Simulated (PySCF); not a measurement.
```
atom    x (Å)    y (Å)    z (Å)
   F  -1.8216  -0.0208   0.6911
   C  -0.5699  -0.0120   0.4355
   C   0.5888  -0.0005   0.1930
   F   1.8406   0.0078  -0.0630
```

Geometry: PBE0-D3(BJ)/def2-TZVP.

Computed with PBE0/pcSseg-2, SCF density, gas phase, non-relativistic (PySCF 2.14.0).

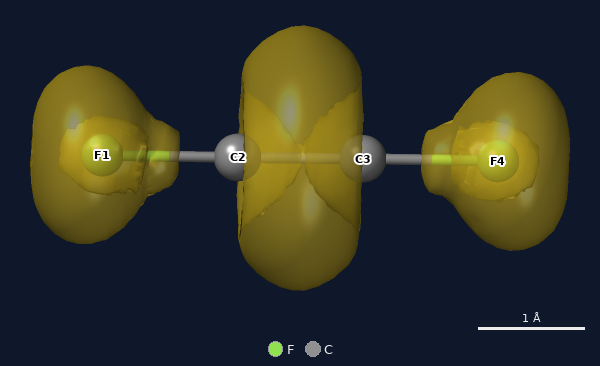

C2F2 (SMILES FC#CF). Isosurface of the ELF at 0.75 (yellow), seen from one side. Only the valence region is drawn (cores and ρ < 0.01 e/Å³ removed).

Q: Describe the localisation domains.

A: The ELF exceeds this value in one region between bonded C–C atoms (shared pairs) and two regions on F in which the atom's valence shell and bonds are merged.

Values along some short contacts:
C–C (1.18 Å): the ELF peaks at about 0.75 between the atoms: a short, multiple covalent bond. C–F (1.28 Å): the ELF peaks at about 0.85 between the atoms; a shared but strongly polarised pair.

Run time: the PBE0/pcSseg-2 NMR shielding run behind this (4 atoms in its input) took 9.7 s of wall time on one thread of Arm Neoverse N1, with a peak memory of 0.48 GiB. The host was shared with other jobs, which can slow a run.
